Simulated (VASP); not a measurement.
# Bands of Janus WSSe monolayer along high-symmetry lines, by element

Janus WSSe monolayer; a = 3.229 Å in the plane. Calculated in VASP with the r²SCAN functional (a plane-wave cutoff of 350 eV and 12 × 12 × 1 k-points). The size of the dots shows how much of each state lies on each element, as shares of the weight projected on atoms.

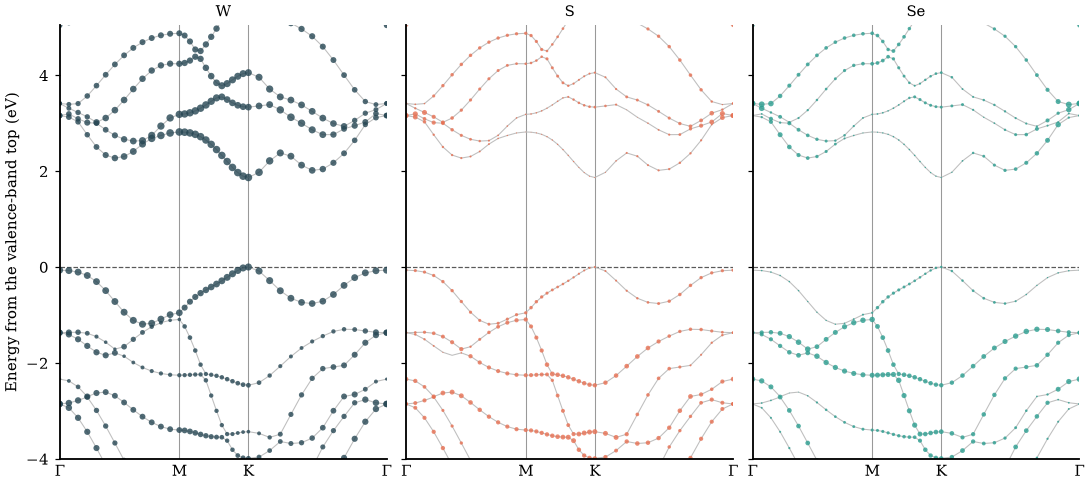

At the valence-band top, at K, 83 % of the weight lies on W, 10 % on Se and 7 % on S. At the conduction-band bottom, at K, 95 % of the weight lies on W, 3 % on Se and 2 % on S. Both band edges lie at K on this path. The gap is 1.87 eV and direct on this path, to within 0.01 eV. Spin–orbit coupling is left out.

The run (VASP, SCF and bands, r2SCAN+rVV10, WSeS, 3 atoms, k-mesh 12×12×1, cutoff 350 eV) took 45 s on 4 MPI ranks of AMD EPYC 9R45 (Zen 5), shared host.
